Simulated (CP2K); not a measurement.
# SiHCl (SMILES [SiH]Cl) at PM3

What is the vertical singlet–triplet gap of SiHCl at PM3? 

The results are computed with CP2K 2026.2.

4 further runs of the same task are left out: 4 set aside as unsound or not needed.

**1. The structure to begin with**

The species is SiHCl (3 atoms), meant as a singlet with charge 0. As SMILES, `[SiH]Cl`. The coordinates come from a PBE0-D4/def2-TZVP relaxation.

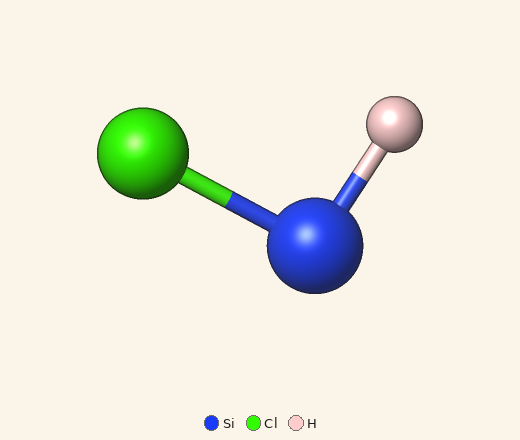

Viewed from a chosen angle; silicon blue, chlorine green, hydrogen pink.

**2. A single-point energy at PM3**

qs.inp reads:

```
&GLOBAL
  PROJECT_NAME qs
  RUN_TYPE ENERGY
  PRINT_LEVEL MEDIUM
&END GLOBAL

&FORCE_EVAL
  METHOD Quickstep
  &DFT
    CHARGE 0
    MULTIPLICITY 1
    &QS
      METHOD PM3
      EPS_DEFAULT 1.0E-10
      &SE
        &COULOMB
          CUTOFF [angstrom] 50
          RC_RANGE [angstrom] 0
        &END COULOMB
        &EXCHANGE
          CUTOFF [angstrom] 50
          RC_RANGE [angstrom] 0
        &END EXCHANGE
      &END SE
    &END QS
    &POISSON
      PERIODIC NONE
      POISSON_SOLVER ANALYTIC
    &END POISSON
    &SCF
      SCF_GUESS ATOMIC
      EPS_SCF 1.0E-07
      MAX_SCF 80
      ADDED_MOS 2
      &DIAGONALIZATION
        ALGORITHM STANDARD
      &END DIAGONALIZATION
      &MIXING
        METHOD DIRECT_P_MIXING
        ALPHA 0.4
      &END MIXING
    &END SCF
    &PRINT
      &MOMENTS
        PERIODIC F
        REFERENCE COM
        MAX_MOMENT 1
      &END MOMENTS
      &MO ON
        ENERGIES T
        OCCUPATION_NUMBERS T
        NDIGITS 6
        &EACH
          QS_SCF 0
        &END EACH
        ADD_LAST NUMERIC
      &END MO
      &HIRSHFELD OFF
      &END HIRSHFELD
    &END PRINT
  &END DFT
  &SUBSYS
    &CELL
      ABC [angstrom] 14 13.5 13.2
      PERIODIC NONE
    &END CELL
    &COORD
      Si    -0.548300     0.570970    -0.233910
      Cl     1.275420     0.352820     0.736230
      H     -0.727130    -0.923790    -0.502320
    &END COORD
    &TOPOLOGY
      &CENTER_COORDINATES
      &END CENTER_COORDINATES
    &END TOPOLOGY
  &END SUBSYS
&END FORCE_EVAL
```

Started as:

```console
$ OMP_NUM_THREADS=1 cp2k.psmp qs.inp > qs.out
```

Standard output:

```text
CP2K| version string:                                       CP2K version 2026.2
 CP2K| Input file name                                                    qs.inp

 GLOBAL| Basis set file name                                           BASIS_SET
 GLOBAL| Potential file name                                           POTENTIAL
 GLOBAL| Coordinate file name                                      __STD_INPUT__
 GLOBAL| Method name                                                        CP2K
 GLOBAL| Project name                                                         qs
 GLOBAL| Run type                                                         ENERGY
 GLOBAL| FFT library                                                       FFTW3
 GLOBAL| Diagonalization library                                       ScaLAPACK
 GLOBAL| Global print level                                               MEDIUM
 GLOBAL| Total number of message passing processes                             1
 GLOBAL| Number of threads for this process                                    1
 GLOBAL| CPU model name                                                  UNKNOWN

 CELL| Volume [angstrom^3]:                                          2494.800000
 CELL| Vector a [angstrom]:      14.000     0.000     0.000   |a| =    14.000000
 CELL| Vector b [angstrom]:       0.000    13.500     0.000   |b| =    13.500000
 CELL| Vector c [angstrom]:       0.000     0.000    13.200   |c| =    13.200000
 CELL| Angle (b,c), alpha [degree]:                                    90.000000
 CELL| Angle (a,c), beta  [degree]:                                    90.000000
 CELL| Angle (a,b), gamma [degree]:                                    90.000000
 CELL| Numerically orthorhombic:                                             YES
 CELL| Periodicity                                                          NONE

 GENERATE|  Preliminary Number of Bonds generated:                             0
 GENERATE|  Achieved consistency in connectivity generation.

                                   2008 - 2015

 SEMIEMPIRICAL|                             Coulomb Integral cutoff/taper values
 SEMIEMPIRICAL| Cutoff [a.u.]                                             94.486
 SEMIEMPIRICAL| Taper  [a.u.]                                             94.486
 SEMIEMPIRICAL| Range  [a.u.]                                              0.000

 SEMIEMPIRICAL|                            Exchange Integral cutoff/taper values
 SEMIEMPIRICAL| Cutoff [a.u.]                                             94.486
 SEMIEMPIRICAL| Taper  [a.u.]                                             94.486
 SEMIEMPIRICAL| Range  [a.u.]                                              0.000

 ATOMIC KIND INFORMATION

  1. Atomic kind: Si                                    Number of atoms:       1

     Orbital Basis Set                                            Silicon_STO-6G

       Number of orbital shell sets:                                           2
       Number of orbital shells:                                               2
       Number of primitive Cartesian functions:                               12
       Number of Cartesian basis functions:                                    4
       Number of spherical basis functions:                                    4
       Norm type:                                                              2

     AE Potential information for                                        Silicon
       Gaussian exponent of the core charge distribution:               1.623245
       Electronic configuration (s p d ...):                       2   2   0   0

  2. Atomic kind: Cl                                    Number of atoms:       1

     Orbital Basis Set                                           Chlorine_STO-6G

       Number of orbital shell sets:                                           2
       Number of orbital shells:                                               2
       Number of primitive Cartesian functions:                               12
       Number of Cartesian basis functions:                                    4
       Number of spherical basis functions:                                    4
       Norm type:                                                              2

     AE Potential information for                                       Chlorine
       Gaussian exponent of the core charge distribution:               2.040608
       Electronic configuration (s p d ...):                       2   5   0   0

  3. Atomic kind: H                                     Number of atoms:       1

     Orbital Basis Set                                           Hydrogen_STO-6G

       Number of orbital shell sets:                                           1
       Number of orbital shells:                                               1
       Number of primitive Cartesian functions:                                6
       Number of Cartesian basis functions:                                    1
       Number of spherical basis functions:                                    1
       Norm type:                                                              2

     AE Potential information for                                       Hydrogen
       Gaussian exponent of the core charge distribution:              12.500000
       Electronic configuration (s p d ...):                       1   0   0   0

 MOLECULE KIND INFORMATION

 All atoms are their own molecule, skipping detailed information

 TOTAL NUMBERS AND MAXIMUM NUMBERS

  Total number of            - Atomic kinds:                                   3
                             - Atoms:                                          3
                             - Shell sets:                                     5
                             - Shells:                                         5
                             - Primitive Cartesian functions:                 30
                             - Cartesian basis functions:                      9
                             - Spherical basis functions:                      9

  Maximum angular momentum of the orbital basis functions:                     1

 MODULE QUICKSTEP: ATOMIC COORDINATES IN ANGSTROM

   Atom Kind Element         X             Y             Z       Z(eff)     Mass
      1    1 Si   14      6.177555      7.497380      6.249135   4.0000  28.0855
      2    2 Cl   17      8.001275      7.279230      7.219275   7.0000  35.4530
      3    3 H     1      5.998725      6.002620      5.980725   1.0000   1.0079

 SCF PARAMETERS         Density guess:                                    ATOMIC
                        --------------------------------------------------------
                        max_scf:                                              80
                        max_scf_history:                                       0
                        max_diis:                                              4
                        --------------------------------------------------------
                        eps_scf:                                        1.00E-07
                        eps_scf_history:                                0.00E+00
                        eps_diis:                                       1.00E-01
                        eps_eigval:                                     1.00E-05
                        --------------------------------------------------------
                        level_shift [a.u.]:                             0.000000
                        added MOs                                         2    0
                        --------------------------------------------------------
                        Mixing method:                           DIRECT_P_MIXING
                        --------------------------------------------------------
                        No outer SCF

 PW_GRID| Information for grid number                                          1
 PW_GRID| Cutoff [a.u.]                                                      1.0
 PW_GRID| spherical cutoff:                                                   NO
 PW_GRID|   Bounds   1             -6       5                Points:          12
 PW_GRID|   Bounds   2             -6       5                Points:          12
 PW_GRID|   Bounds   3             -6       5                Points:          12
 PW_GRID| Volume element (a.u.^3)   9.743         Volume (a.u.^3)     16835.7451
 PW_GRID| Grid span                                                    FULLSPACE

 POISSON| Solver                                                        ANALYTIC
 POISSON| Periodicity                                                       NONE

 Extrapolation method: initial_guess

 Number of electrons:                                                         12
 Number of occupied orbitals:                                                  6
 Number of molecular orbitals:                                                 8

 Number of orbital functions:                                                  9
 Number of independent orbital functions:                                      9

 SCF WAVEFUNCTION OPTIMIZATION

  Step     Update method      Time    Convergence         Total energy    Change
  ------------------------------------------------------------------------------
     1 P_Mix/Diag. 0.40E+00    0.0     0.89297664       -13.4077240763 -1.34E+01
     2 P_Mix/Diag. 0.40E+00    0.0     0.53791552       -13.8921327617 -4.84E-01
     3 P_Mix/Diag. 0.40E+00    0.0     0.32322609       -14.2365556454 -3.44E-01
     4 P_Mix/Diag. 0.40E+00    0.0     0.19397006       -14.4635870924 -2.27E-01
     5 P_Mix/Diag. 0.40E+00    0.0     0.11624228       -14.6075897812 -1.44E-01
     6 P_Mix/Diag. 0.40E+00    0.0     0.06953185       -14.6970187530 -8.94E-02
     7 DIIS/Diag.  0.37E-02    0.0     0.06696531       -14.7518868029 -5.49E-02
     8 DIIS/Diag.  0.35E-03    0.0     0.00149326       -14.8365220807 -8.46E-02
     9 DIIS/Diag.  0.50E-03    0.0     0.00365067       -14.8365205922  1.49E-06
    10 DIIS/Diag.  0.10E-02    0.0     0.00459670       -14.8365139749  6.62E-06
    11 DIIS/Diag.  0.16E-03    0.0     0.00053481       -14.8365230655 -9.09E-06
    12 DIIS/Diag.  0.42E-04    0.0     0.00013330       -14.8365232428 -1.77E-07
    13 DIIS/Diag.  0.14E-04    0.0     0.00005409       -14.8365232554 -1.25E-08
    14 DIIS/Diag.  0.22E-05    0.0     0.00000869       -14.8365232566 -1.29E-09
    15 DIIS/Diag.  0.43E-06    0.0     0.00000131       -14.8365232567 -3.00E-11
    16 DIIS/Diag.  0.12E-06    0.0     0.00000016       -14.8365232567 -1.62E-12
    17 DIIS/Diag.  0.76E-07    0.0     0.00000012       -14.8365232567 -7.46E-14
    18 DIIS/Diag.  0.64E-07    0.0     0.00000025       -14.8365232567 -1.42E-14
    19 DIIS/Diag.  0.69E-07    0.0     0.00000014       -14.8365232567  3.55E-15
    20 DIIS/Diag.  0.34E-07    0.0     0.00000004       -14.8365232567 -4.26E-14

  *** SCF run converged in    20 steps ***

  Core-core repulsion energy [eV]:                            207.44295122978568
  Core Hamiltonian energy [eV]:                              -601.53497674558378
  Two-electron integral energy [eV]:                          -19.26060783635275
  Electronic energy [eV]:                                    -611.16528066376009

  Total energy [eV]:                                         -403.72232943397444

  Atomic reference energy [eV]:                               404.27319954847985
  Heat of formation [kcal/mol]:                                12.70336763120093

 MO| EIGENVALUES AND OCCUPATION NUMBERS
 MO|
 MO|  Index      Eigenvalue [a.u.]        Eigenvalue [eV]             Occupation
 MO|      1              -2.029153             -55.216052               2.000000
 MO|      2              -0.537190             -14.617672               2.000000
 MO|      3              -0.442862             -12.050884               2.000000
 MO|      4              -0.411978             -11.210486               2.000000
 MO|      5              -0.396569             -10.791201               2.000000
 MO|      6              -0.311995              -8.489818               2.000000
 MO|      7              -0.078704              -2.141633               0.000000
 MO|      8               0.008590               0.233759               0.000000
 MO| Sum:                                                              12.000000
 MO| E(Fermi):           -0.311995 a.u.         -8.489818 eV
 MO| Band gap:            0.233292 a.u.          6.348185 eV

 POPULATION ANALYSIS

  # Atom   Element   Kind        Atomic population                    Net charge
       1      Si        1                 3.432308                      0.567692
       2      Cl        2                 7.311586                     -0.311586
       3      H         3                 1.256106                     -0.256106
 # Total charge                          12.000000                     -0.000000

 SE_DIPOLE| Dipole type                                             non-periodic
 SE_DIPOLE| Moment [a.u.]           0.49125047       0.15031511       0.28521933
 SE_DIPOLE| Moment [Debye]          1.24863402       0.38206286       0.72495516
 SE_DIPOLE| Derivative [a.u.]       0.00000000       0.00000000       0.00000000

 ENERGY| Total FORCE_EVAL ( QS ) energy [hartree]            -14.836523256670088

 MEMORY| Estimated peak process memory [MiB]                                 138

 -------------------------------------------------------------------------------
 ----                             MULTIGRID INFO                            ----
 -------------------------------------------------------------------------------
 total grid count     :           930              cutoff [a.u.]            1.00

 -------------------------------------------------------------------------------
 -                                                                             -
 -                                T I M I N G                                  -
 -                                                                             -
 -------------------------------------------------------------------------------
 SUBROUTINE                       CALLS  ASD         SELF TIME        TOTAL TIME
                                MAXIMUM       AVERAGE  MAXIMUM  AVERAGE  MAXIMUM
 CP2K                                 1  1.0    0.003    0.003    0.025    0.025
 qs_energies                          1  2.0    0.000    0.000    0.019    0.019
 scf_env_do_scf                       1  3.0    0.000    0.000    0.018    0.018
 scf_env_do_scf_inner_loop           20  4.0    0.001    0.001    0.018    0.018
 qs_scf_new_mos                      20  5.0    0.000    0.000    0.013    0.013
 calculate_dm_sparse                 20  6.0    0.000    0.000    0.008    0.008
 cp_dbcsr_plus_fm_fm_t               20  7.0    0.000    0.000    0.008    0.008
 dbcsr_multiply_generic              20  8.0    0.000    0.000    0.006    0.006
 qs_ks_update_qs_env                 20  5.0    0.000    0.000    0.004    0.004
 make_m2s                            40  9.0    0.000    0.000    0.003    0.003
 rebuild_ks_matrix                   20  6.0    0.000    0.000    0.003    0.003
 build_se_fock_matrix                20  7.0    0.000    0.000    0.003    0.003
 qs_init_subsys                       1  2.0    0.001    0.001    0.003    0.003
 build_fock_matrix_coulomb           20  8.0    0.000    0.000    0.003    0.003
 dbcsr_finalize                     353 10.2    0.001    0.001    0.002    0.002
 -------------------------------------------------------------------------------

 -------------------------------------------------------------------------------
```

It took 0.22 s on 1 thread of Arm Neoverse V2, shared host.

(Continued in part 2 of 2.)
